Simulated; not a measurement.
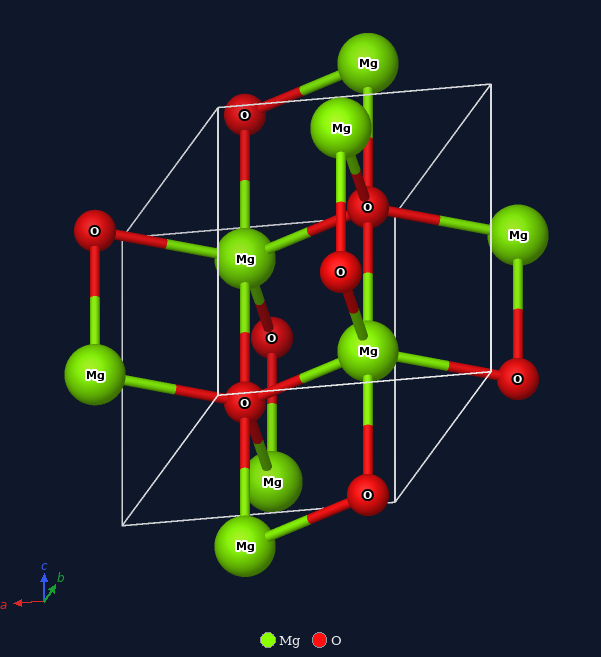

The image is a ball-and-stick drawing of a crystal, viewed from a general direction. The parallelepiped is the conventional unit cell. Atoms just outside the outline that bond to atoms inside are added.

MgO, space group P6_3/mmc (No. 194), a = 3.48 Å, b = 3.48 Å, c = 4.19 Å, α = 90.00°, β = 90.00°, γ = 120.00°.

The numbers come from DFT, r2SCAN, plane waves, PAW, using a cutoff energy of 500 eV, Brillouin-zone sampling on a 9×9×6 mesh, no spin polarisation.

### Classify it as metallic or gapped, with the value.

An insulator at this level, with a gap of 4.09 eV, direct.

### What is the clamped-ion dielectric constant?

ε∞ averages 2.8.

The cell started as a structure type filled with these elements by a generator (whether the compound takes this form wasn't checked). Earlier steps of the study may have refined or changed the cell and positions. An electronic-structure calculation with the program was run on it.

Run time: the run behind this (4 atoms in its input) took 3.8 min (wall time) on 2 threads (processor not recorded). Command: `dft run input.yaml --threads 2 --pin off --max-ram 2211MiB --backend cpu --events-out ev --progress --plain --runs-dir out`. The program was a development build.
